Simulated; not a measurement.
# BiSb: band edges up the ladder, part 2 of 2

Aim: the gap, band edges and levels at named points of BiSb.

DFT PBE+D3(BJ), scalar-relativistic, plane waves, PAW. The steps go on from the part before.

**4. Full relaxation**

input.yaml reads:

```yaml
crystal:
  lattice:
    - [8.8694413728, 0.0, 0.0]
    - [4.4347206864, -7.6811615462, 0.0]
    - [4.4347206864, -2.5603871821, -7.6238321554]
  atoms:
    - { symbol: Bi, position: [0.1117299112, 0.6188898667, 0.1504903555] }
    - { symbol: Sb, position: [0.1140035862, 0.1140035862, 0.1579892414] }
    - { symbol: Sb, position: [0.11505381, 0.6245232122, 0.6453691677] }
    - { symbol: Sb, position: [0.11505381, 0.11505381, 0.6453691677] }
    - { symbol: Bi, position: [0.6188898667, 0.6188898667, 0.1504903555] }
    - { symbol: Bi, position: [0.6188898667, 0.1117299112, 0.1504903555] }
    - { symbol: Bi, position: [0.6215912998, 0.6215912998, 0.6352261007] }
    - { symbol: Sb, position: [0.6245232122, 0.11505381, 0.6453691677] }
    - { symbol: Sb, position: [0.3754767878, 0.88494619, 0.3546308323] }
    - { symbol: Bi, position: [0.3784087002, 0.3784087002, 0.3647738993] }
    - { symbol: Bi, position: [0.3811101333, 0.8882700888, 0.8495096445] }
    - { symbol: Bi, position: [0.3811101333, 0.3811101333, 0.8495096445] }
    - { symbol: Sb, position: [0.88494619, 0.88494619, 0.3546308323] }
    - { symbol: Sb, position: [0.88494619, 0.3754767878, 0.3546308323] }
    - { symbol: Sb, position: [0.8859964138, 0.8859964138, 0.8420107586] }
    - { symbol: Bi, position: [0.8882700888, 0.3811101333, 0.8495096445] }
basis:
  ecutwfc: 420
kpoints:
  mp_grid: { grid: [6, 6, 6] }
hamiltonian:
  xc: pbe
  dispersion: d3bj
scf:
  occupations: { method: gaussian, width: 0.1 }
output:
  forces: true
  stress: true
  eigenvalues: true
  write_density: true
  write_potential: true
  elf: true
  volumetric_format: npy
relax:
  adjacent_minimum: "off"
  f_tol: 0.005
  max_steps: 80
  cell: { stress_tol: 0.05 }
```

Run with:

```sh
$ dft run input.yaml --threads 4 --pin off --max-ram 10240MiB --backend cpu --events-out ev --progress --plain --runs-dir out
```

What it wrote:

```text
Warning: RAYON_NUM_THREADS=4 ignored (pool sized by the plan → 4); use --threads N
Engine: dft, x86_64-unknown-linux-gnu
Pseudopotentials: kind: paw
Pseudopotential: Bi, paw, valence charge 15, recommended cutoff 420 eV (normal), Bi.paw
Pseudopotential: Sb, paw, valence charge 15, recommended cutoff 420 eV (normal), Sb.paw
Functional definition: PBE
  parameter kappa = 0.804
  parameter beta = 0.06672455060314922
  exchange = pbe_x(kappa = kappa, mu = beta*pi^2/3)
  correlation = pbe_c(beta = beta)
Crystal: 16 atoms, lattice volume = 519.393 Å³
Basis set: ecut = 420 eV, 10159 PW (Γ), exchange–correlation on 120×120×128 points (8 copies of the dense FFT grid, shifted against one another)
Bands: 144, of which v1, the nominal top of the filled ones, is band 120 counted from 1 (119 counted from 0)
Symmetry: 12 space group operations
Space group: R-3m (ITA 166), of the structure as read, at distance tolerance 8.0e-5 Å
k-points: 32 of 216
Non-local potential: Bi, projectors of the file, l = 0: 2, l = 1: 2, l = 2: 2, l = 3: 2
Non-local potential: Sb, projectors of the file, l = 0: 2, l = 1: 2, l = 2: 2, l = 3: 2
PAW form: soft (Blöchl's): semilocal exchange-correlation on the pseudo side does not see the compensation charge
PAW one-centre angular grid: Bi, 590 points (default); XC on 64 Gauss nodes
PAW one-centre angular grid: Sb, 590 points (default); XC on 64 Gauss nodes
Initial density: superposition of atomic densities (neutral atoms: chi_scale 0, normalization atom), corrected by the library's trained network
Initial wavefunctions: pseudopotential atomic-orbital guess
Functional: x = pbe(κ = 0.804, μ = 0.2195149727645171), c = pbe(β = 0.06672455060314922)
SCF iter   1: F=—  HF=-151055.472015 eV  |F-HF|=—  |Δ(HF+E_count)|=         —  Δρ=1.65e-3  dr2=2.16e-2  ethr=1.77e-3  ⟨swp⟩=6.7  Hψ=18375  notcnv=0  defer=11
preconditioner: auto → Kerker (q_TF=auto, 2.399 Å⁻¹)  [metal: Δε(μ)=0.068 eV  Ē_g=8.067 eV  σ=0.100 eV  W_gap=0.37  n_scr=118 (ndim 8)  ℏωp=14.6 eV  f_vac=0.002  D(μ)=1.25/eV (n_scr^D=0)]
SCF iter   2: F=—  HF=-151055.461405 eV  |F-HF|=—  |Δ(HF+E_count)|=   1.06e-2  Δρ=9.55e-4  dr2=7.30e-3  ethr=9.00e-6  ⟨swp⟩=2.0  Hψ=9141  notcnv=0  defer=14
SCF iter   3: F=—  HF=-151055.461609 eV  |F-HF|=—  |Δ(HF+E_count)|=   2.04e-4  Δρ=3.22e-4  dr2=9.80e-4  ethr=3.04e-6  ⟨swp⟩=3.0  Hψ=7952  notcnv=0  defer=14
SCF iter   4: F=—  HF=-151055.461504 eV  |F-HF|=—  |Δ(HF+E_count)|=   1.05e-4  Δρ=1.31e-4  dr2=2.25e-4  ethr=4.08e-7  ⟨swp⟩=2.8  Hψ=7156  notcnv=0  defer=14
SCF iter   5: F=—  HF=-151055.461479 eV  |F-HF|=—  |Δ(HF+E_count)|=   2.47e-5  Δρ=4.48e-5  dr2=2.88e-5  ethr=9.36e-8  ⟨swp⟩=3.0  Hψ=7945  notcnv=0  defer=14
SCF iter   6: F=—  HF=-151055.461248 eV  |F-HF|=—  |Δ(HF+E_count)|=   2.31e-4  Δρ=1.85e-5  dr2=2.74e-6  ethr=1.20e-8  ⟨swp⟩=2.0  Hψ=5319  notcnv=0  defer=14
SCF iter   7: F=—  HF=-151055.461248 eV  |F-HF|=—  |Δ(HF+E_count)|=   2.85e-7  Δρ=5.17e-6  dr2=2.64e-7  ethr=1.14e-9  ⟨swp⟩=2.0  Hψ=7904  notcnv=0  defer=14
SCF iter   8: F=-151055.461248 eV  HF=-151055.461248 eV  |F-HF|=6.08e-9  |Δ(HF+E_count)|=   1.13e-7  Δρ=1.57e-6  dr2=2.87e-8  ethr=4.17e-11  ⟨swp⟩=15.5  Hψ=36294  notcnv=0
SCF 1 converged in 8 iterations: F = -151055.461248 eV  dr2 = 2.87e-8
relax step   1: F+E_penalty+E_count = -151055.46124837 eV  Δ(F+E_penalty+E_count) = +0.000e0 eV  max|allowed force component| = 1.392e-1 eV/Å  Δτ_max = 0.0000 Å  P = +0.008 GPa  Ω = 519.393 Å³  (8 SCF iters, dr2 threshold 1.00e-7 eV, accepted)
[... from here on, the SCF cycles and remarks between the steps are left out ...]
relax step   2: F+E_penalty+E_count = -151055.46831012 eV  Δ(F+E_penalty+E_count) = -7.062e-3 eV  max|allowed force component| = 9.197e-2 eV/Å  Δτ_max = 0.0293 Å  P = -0.171 GPa  Ω = 517.480 Å³  energy of the carried Pulay correction = +3.785e-4 eV  (5 SCF iters, dr2 threshold 1.21e-6 eV, accepted)
relax step   3: F+E_penalty+E_count = -151055.47648449 eV  Δ(F+E_penalty+E_count) = -8.174e-3 eV  max|allowed force component| = 1.206e-2 eV/Å  Δτ_max = 0.0100 Å  P = -0.038 GPa  Ω = 516.905 Å³  energy of the carried Pulay correction = +4.926e-4 eV  (5 SCF iters, dr2 threshold 5.41e-7 eV, accepted)
relax step   4: F+E_penalty+E_count = -151055.47632348 eV  Δ(F+E_penalty+E_count) = +1.610e-4 eV  max|allowed force component| = 9.233e-3 eV/Å  Δτ_max = 0.0075 Å  P = +0.121 GPa  Ω = 513.862 Å³  energy of the carried Pulay correction = +1.098e-3 eV  (6 SCF iters, dr2 threshold 3.18e-8 eV, rejected (line search))
relax step   5: F+E_penalty+E_count = -151055.47739962 eV  Δ(F+E_penalty+E_count) = -9.151e-4 eV  max|allowed force component| = 6.110e-3 eV/Å  Δτ_max = 0.0050 Å  P = -0.025 GPa  Ω = 516.076 Å³  energy of the carried Pulay correction = +6.573e-4 eV  (8 SCF iters, accepted)
relax step   6: F+E_penalty+E_count = -151055.47746989 eV  Δ(F+E_penalty+E_count) = -7.028e-5 eV  max|allowed force component| = 3.818e-3 eV/Å  Δτ_max = 0.0016 Å  P = +0.006 GPa  Ω = 515.789 Å³  energy of the carried Pulay correction = +7.143e-4 eV  (6 SCF iters, dr2 threshold 2.33e-9 eV, accepted)
relax step   7: F+E_penalty+E_count = -151055.47674444 eV  Δ(F+E_penalty+E_count) = +7.255e-4 eV  max|allowed force component| = 3.818e-3 eV/Å  Δτ_max = 0.0000 Å  P = +0.006 GPa  Ω = 515.789 Å³  stress off target by 7.83e-3 GPa  SCF on the basis re-selected at this cell (its energy is not comparable with the rows above)  (4 SCF iters)
basis re-selected at this cell: Δ(F+E_penalty+E_count) = +7.255e-4 eV, ΔP = +0.001 GPa vs the last step (what re-selecting the basis moved, of the pressure what is left beyond the Pulay correction that the steps carried, after the strain that the cell walked since its last selection, with what the two solves' SCF thresholds leave and, on support functions, any second-order correction that the steps lacked; it is no measure of the basis error at this ecutwfc). This SCF's stress stands 7.83e-3 GPa from its target on what of the cell is left free (relax.cell.stress_tol is 5.00e-2 GPa) and its largest allowed force component is 3.82e-3 eV/Å (relax.f_tol is 5.00e-3 eV/Å): within both
SCF converged after 4 iterations
Free energy (F): -151055.476744 eV
Harris-Foulkes:  -151055.476744 eV  (|F-HF|=0.00e0)
Internal energy: -151055.469967 eV  (E = F + TS)
E sigma→0 (E₀):  -151055.473356 eV
Entropy (-TS):   -0.006778 eV (-0.424 meV/atom)
Fermi energy:    10.037962 eV
--- Per-component energies (eV) ---
  E_band       = -2178.538170
  E_kinetic    = 4077.195858
  E_local      = -25087.932108  (includes V_loc(G=0)·N_el)
  E_nonlocal   = 7373.341356
  E_hartree    = 9812.689351
  E_xc         = -2318.180598
  E_vxc        = -1924.670292  (∫ρ·V_xc dr)
  E_paw        = -121907.376271  (= ΣΔE_a)
  E_vpaw       = -6241.848429  (= ΣTr[D̂ρ^β])
  E_aug_tail   = -0.003493  (compensation charges beyond the density's cutoff)
  E_ewald      = -22997.697327
  E_disp       = -7.506733  (pairwise vdW)
  E_smearing   = -0.006778  (= −TS)
  E_closure    = 0.000000  (closes the sum)
  Σ components = -151055.476744   (vs F -151055.476744, Δ=0.00e0)
--- Forces (eV/Å), atoms counted from 1 ---
  atom   1  Bi    -0.00330662    -0.00190908     0.00025355
  atom   2  Sb    -0.00000000     0.00000000     0.00059042
  atom   3  Sb     0.00000000    -0.00021974     0.00072079
  atom   4  Sb    -0.00019030     0.00010987     0.00072079
  atom   5  Bi     0.00330662    -0.00190908     0.00025355
  atom   6  Bi    -0.00000000     0.00381815     0.00025355
  atom   7  Bi     0.00000000     0.00000000     0.00123842
  atom   8  Sb     0.00019030     0.00010987     0.00072079
  atom   9  Sb    -0.00019030    -0.00010987    -0.00072079
  atom  10  Bi     0.00000000    -0.00000000    -0.00123842
  atom  11  Bi     0.00000000    -0.00381815    -0.00025355
  atom  12  Bi    -0.00330662     0.00190908    -0.00025355
  atom  13  Sb     0.00019030    -0.00010987    -0.00072079
  atom  14  Sb     0.00000000     0.00021974    -0.00072079
  atom  15  Sb    -0.00000000    -0.00000000    -0.00059042
  atom  16  Bi     0.00330662     0.00190908    -0.00025355
  max |Σ_I F_I| component: 4.94e-17 eV/Å
--- Stress (GPa, compression-positive) ---
        0.005674       0.000000       0.000000
        0.000000       0.005674       0.000000
        0.000000       0.000000       0.007830
  P = ⅓ Tr σ = 0.0064 GPa (0.064 kbar)
--- Band table (eV; the first three rows and the last of 32) ---
  k-point 0: bands = ["-19.1550", "-19.1550", "-19.1530", "-19.1530", "-19.0977", "-19.0977", "-19.0969", "-19.0969", "-19.0864", "-19.0831", "-19.0606", "-19.0528", "-19.0479", "-19.0479", "-19.0357", "-19.0311", "-19.0311", "-19.0299", "-19.0299", "-19.0292", "-19.0292", "-19.0284", "-19.0284", "-19.0253", "-19.0215", "-19.0184", "-19.0184", "-19.0151", "-19.0151", "-19.0132", "-19.0132", "-19.0068", "-19.0058", "-19.0058", "-19.0027", "-18.9972", "-18.9745", "-18.9745", "-18.9710", "-18.9710", "-12.9150", "-12.9150", "-12.9124", "-12.9124", "-12.8512", "-12.8316", "-12.8316", "-12.8222", "-12.8140", "-12.8140", "-12.8117", "-12.8117", "-12.8108", "-12.8092", "-12.7791", "-12.7769", "-12.7769", "-12.7677", "-12.7677", "-12.7663", "-12.7656", "-12.7656", "-12.7656", "-12.7633", "-12.7607", "-12.7602", "-12.7602", "-12.7564", "-12.7564", "-12.7279", "-12.6779", "-12.6779", "-12.6769", "-12.6764", "-12.6764", "-12.6749", "-12.6112", "-12.6112", "-12.6015", "-12.6015", "-2.9494", "-1.5936", "-1.1099", "-1.1099", "-0.8525", "-0.8525", "-0.6151", "-0.5971", "0.0516", "0.1567", "0.3896", "0.3896", "1.7168", "1.7168", "1.8957", "4.1737", "4.8889", "4.8889", "4.8923", "6.6518", "6.6518", "6.6652", "6.7346", "6.7346", "6.7720", "8.3378", "8.3790", "8.3790", "8.7335", "8.7477", "8.7592", "8.7592", "8.8914", "8.8914", "9.2306", "9.2306", "9.4279", "9.8151", "9.8183", "9.8183", "9.8796", "9.8892", "9.8892", "10.3035", "10.3035", "10.3069", "10.3607", "10.3607", "10.6397", "10.6589", "10.6589", "10.8237", "12.1804", "12.1804", "12.2448", "12.6562", "13.0395", "13.0395", "15.0887", "15.0887", "15.1012", "15.4182", "15.4526", "15.4526"]
[... 3 lines left out ...]
--- Relaxed structure (6 steps of the walk, 5 accepted, 1 SCFs on fresh bases) ---
  F+E_penalty+E_count = -151055.47674444 eV   max|allowed force component| = 3.818e-3 eV/Å   (the final SCF, on the basis selected at the relaxed cell)
  cell:  # Å, volume = 515.7889 Å³
    - [8.859768809930884, 2.156050749968717e-33, -3.2407169383513365e-33]
    - [4.429884404965442, -7.672784861057168, 1.6773257001477248e-11]
    - [4.429884404965442, -2.5575949537023104, -7.5874631964793835]
  atoms:
    - { symbol: Bi, position: [0.11237070926590922, 0.6195332175769842, 0.14856285558012233] }
    - { symbol: Sb, position: [0.11452947591506335, 0.11452947591506328, 0.15641157225481003] }
    - { symbol: Sb, position: [0.11595258926262442, 0.6259155519954437, 0.6421792694793071] }
    - { symbol: Sb, position: [0.11595258926262464, 0.11595258926262436, 0.6421792694793071] }
    - { symbol: Bi, position: [0.619533217576984, 0.6195332175769842, 0.14856285558012233] }
    - { symbol: Bi, position: [0.6195332175769841, 0.11237070926590911, 0.14856285558012233] }
    - { symbol: Bi, position: [0.621832590784135, 0.6218325907841352, 0.6345022276475936] }
    - { symbol: Sb, position: [0.6259155519954431, 0.11595258926262436, 0.6421792694793071] }
    - { symbol: Sb, position: [0.37408444800455687, 0.8840474107373752, 0.3578207305206923] }
    - { symbol: Bi, position: [0.37816740921586467, 0.37816740921586456, 0.3654977723524061] }
    - { symbol: Bi, position: [0.3804667824230159, 0.8876292907340905, 0.8514371444198774] }
    - { symbol: Bi, position: [0.380466782423016, 0.38046678242301557, 0.8514371444198774] }
    - { symbol: Sb, position: [0.8840474107373752, 0.8840474107373752, 0.3578207305206923] }
    - { symbol: Sb, position: [0.8840474107373754, 0.3740844480045564, 0.35782073052069235] }
    - { symbol: Sb, position: [0.8854705240849365, 0.8854705240849366, 0.8435884277451896] }
    - { symbol: Bi, position: [0.8876292907340907, 0.38046678242301557, 0.8514371444198774] }
```

Run time: 5.9 min. Hardware: 4 threads of Intel Xeon at 2.70GHz, shared host; peak memory 2.8 GiB.

Relaxation path:

| step | energy from step 1 (eV/cell) | largest force component (eV/Å) | pressure (GPa) | volume (Å³) |
| --- | --- | --- | --- | --- |
| 1 | 0.0000 | 0.1392 | 0.01 | 519.39 |
| 2 | -0.0071 | 0.0920 | -0.17 | 517.48 |
| 3 | -0.0152 | 0.0121 | -0.04 | 516.91 |
| 4 | -0.0151 | 0.0092 | 0.12 | 513.86 |
| 5 | -0.0162 | 0.0061 | -0.03 | 516.08 |
| 6 | -0.0162 | 0.0038 | 0.01 | 515.79 |
| 7 | -0.0155 | 0.0038 | 0.01 | 515.79 |

Step 1 is the start. Step 7 repeats the geometry before it on a plane-wave basis chosen anew for that cell, so its energy need not be comparable with the rows above. Step 4 was tried and not accepted.

|  | before | after | change |
| --- | --- | --- | --- |
| a (Å) | 8.869 | 8.860 | -0.1 % |
| b (Å) | 8.869 | 8.860 | -0.1 % |
| c (Å) | 9.184 | 9.151 | -0.4 % |
| α (°) | 61.13 | 61.05 | -0.1 % |
| β (°) | 61.13 | 61.05 | -0.1 % |
| volume (Å³/atom) | 32.46 | 32.24 | -0.7 % |
| shortest distance (Å) | 2.925 | 2.936 | +0.4 % |
| space group (0.01 Å) | R-3m | R-3m | same |

Forces and stress were held to the start's 12 operations: a distortion of lower symmetry was not tested.

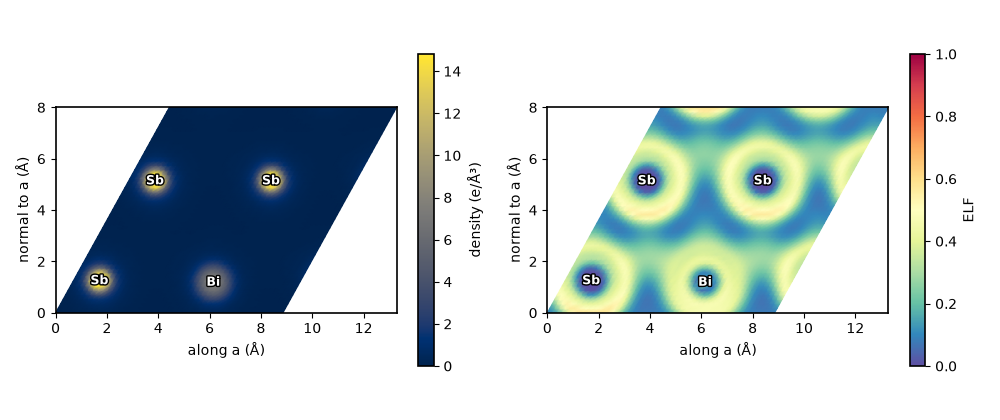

Density (left) and ELF (right) in a lattice plane of the grid's cell (edges 8.86 and 9.15 Å, at 0.112 of the third edge), which holds Sb and Bi. Only atoms in the plane are labelled; the density scale stops at 14.82 e/Å³. Both are smooth fields of the valence electrons: close to the nuclei they are not physical.

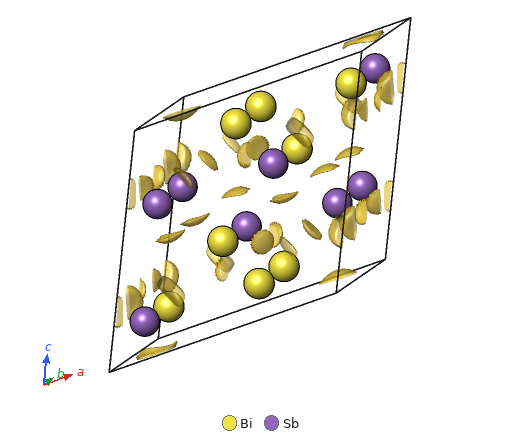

Surface of ELF = 0.56, drawn in one cell.

Outside the cores ELF peaks at 0.65 on the Sb–Sb line, 1.5 Å from Sb; 0.62 beside Sb, off the lines to its neighbours, 1.4 Å from Sb; 0.59 on the Sb–Bi line, 1.3 Å from Sb.

**5. Levels with PBE+D3(BJ)**

input.yaml reads:

```yaml
crystal:
  lattice:
    - [8.8597688099, 0.0, 0.0]
    - [4.429884405, -7.6727848611, 0.0]
    - [4.429884405, -2.5575949537, -7.5874631965]
  atoms:
    - { symbol: Bi, position: [0.1123707093, 0.6195332176, 0.1485628556] }
    - { symbol: Sb, position: [0.1145294759, 0.1145294759, 0.1564115723] }
    - { symbol: Sb, position: [0.1159525893, 0.625915552, 0.6421792695] }
    - { symbol: Sb, position: [0.1159525893, 0.1159525893, 0.6421792695] }
    - { symbol: Bi, position: [0.6195332176, 0.6195332176, 0.1485628556] }
    - { symbol: Bi, position: [0.6195332176, 0.1123707093, 0.1485628556] }
    - { symbol: Bi, position: [0.6218325908, 0.6218325908, 0.6345022276] }
    - { symbol: Sb, position: [0.625915552, 0.1159525893, 0.6421792695] }
    - { symbol: Sb, position: [0.374084448, 0.8840474107, 0.3578207305] }
    - { symbol: Bi, position: [0.3781674092, 0.3781674092, 0.3654977724] }
    - { symbol: Bi, position: [0.3804667824, 0.8876292907, 0.8514371444] }
    - { symbol: Bi, position: [0.3804667824, 0.3804667824, 0.8514371444] }
    - { symbol: Sb, position: [0.8840474107, 0.8840474107, 0.3578207305] }
    - { symbol: Sb, position: [0.8840474107, 0.374084448, 0.3578207305] }
    - { symbol: Sb, position: [0.8854705241, 0.8854705241, 0.8435884277] }
    - { symbol: Bi, position: [0.8876292907, 0.3804667824, 0.8514371444] }
basis:
  ecutwfc: 420
kpoints:
  mp_grid: { grid: [6, 6, 6] }
  band_path:
    path: [[0.0, 0.0, 0.0], [0.0, 0.33333333, -0.33333333]]
    npoints: 1
hamiltonian:
  xc: pbe
  dispersion: d3bj
scf:
  occupations: { method: gaussian, width: 0.1 }
  n_extra_bands: 11
output:
  forces: true
  stress: true
  eigenvalues: true
  write_density: true
  write_potential: true
  elf: true
  volumetric_format: npy
```

Run with:

```sh
$ dft run input.yaml --threads 4 --pin off --max-ram 10240MiB --backend cpu --events-out ev --progress --plain --runs-dir out
```

What it wrote (excerpt; [...] marks lines left out):

```text
Warning: RAYON_NUM_THREADS=4 ignored (pool sized by the plan → 4); use --threads N
scf.n_extra_bands = 11 over 120 filled bands (N_el = 240.0): the run solves 131 bands
[...]
Pseudopotentials: kind: paw
Pseudopotential: Bi, paw, valence charge 15, recommended cutoff 420 eV (normal), Bi.paw
Pseudopotential: Sb, paw, valence charge 15, recommended cutoff 420 eV (normal), Sb.paw
Functional definition: PBE
[...]
Crystal: 16 atoms, lattice volume = 515.789 Å³
Basis set: ecut = 420 eV, 10075 PW (Γ), exchange–correlation on 120×120×128 points (8 copies of the dense FFT grid, shifted against one another)
Bands: 131, of which v1, the nominal top of the filled ones, is band 120 counted from 1 (119 counted from 0)
Symmetry: 12 space group operations
Space group: R-3m (ITA 166), of the structure as read, at distance tolerance 8.0e-5 Å
k-points: 32 of 216
[...]
NSCF: frozen V_eff on 2 k-points
SCF converged after 8 iterations
Free energy (F): -151055.476744 eV
[...]
E sigma→0 (E₀):  -151055.473356 eV
Entropy (-TS):   -0.006778 eV (-0.424 meV/atom)
Fermi energy:    10.037966 eV
[...]
--- Forces (eV/Å), atoms counted from 1 ---
  atom   1  Bi    -0.00330666    -0.00190910     0.00024936
  atom   2  Sb    -0.00000000     0.00000000     0.00059189
  atom   3  Sb    -0.00000000    -0.00021474     0.00071833
  atom   4  Sb    -0.00018597     0.00010737     0.00071833
  atom   5  Bi     0.00330666    -0.00190910     0.00024936
  atom   6  Bi    -0.00000000     0.00381820     0.00024936
  atom   7  Bi    -0.00000000    -0.00000000     0.00123576
  atom   8  Sb     0.00018597     0.00010737     0.00071833
[...]
--- Stress (GPa, compression-positive) ---
        0.005659      -0.000000      -0.000000
       -0.000000       0.005659       0.000000
       -0.000000       0.000000       0.007800
  P = ⅓ Tr σ = 0.0064 GPa (0.064 kbar)
--- Band table (eV; the first three rows and the last of 32) ---
[...]
```

It took 52 s on 4 threads of Intel Xeon at 2.70GHz, shared host; peak memory 2.6 GiB.

Levels at named points, in eV from the top of the last band filled by count:

| point | band 118 | band 119 | band 120 | band 121 | band 122 | band 123 |
| --- | --- | --- | --- | --- | --- | --- |
| Γ | -0.20 | -0.19 | -0.19 | -0.13 | -0.12 | -0.12 |
| top* | -0.44 | -0.40 | 0.00 | 0.51 | 0.57 | 0.59 |

* Points where the relaxation's level has its edges, typed into the path; another level's edges can lie beside them.

**6. All levels side by side**

```csv
level,k mesh,gap (eV),least direct gap (eV),top at,bottom at,CPU time (s)
PBE+D3(BJ),6×6×6,0.00,0.06,"(0.00, 0.33, -0.33)",Γ,200
```

Gaps are by band count over the mesh and the named points; a gap of 0 means that the bands overlap or touch.

**7. What came out**

This closing draws on all 2 parts. Changes of volume or cell count from the first structure of part 1.

```
                   quantity                                                                        value
relaxed cell (conventional)  a = 8.860 Å, b = 8.860 Å, c = 22.762 Å, α = 90.00°, β = 90.00°, γ = 120.00°
       space group (0.01 Å)                                                               R-3m (No. 166)
                     volume                                                                32.24 Å³/atom
            gap, PBE+D3(BJ)                                                                      0.00 eV
```

In words: The relaxed volume is 3.0 % smaller than at the start. At PBE+D3(BJ) the bands touch or overlap. Spin-orbit coupling is left out for Bi, Sb.
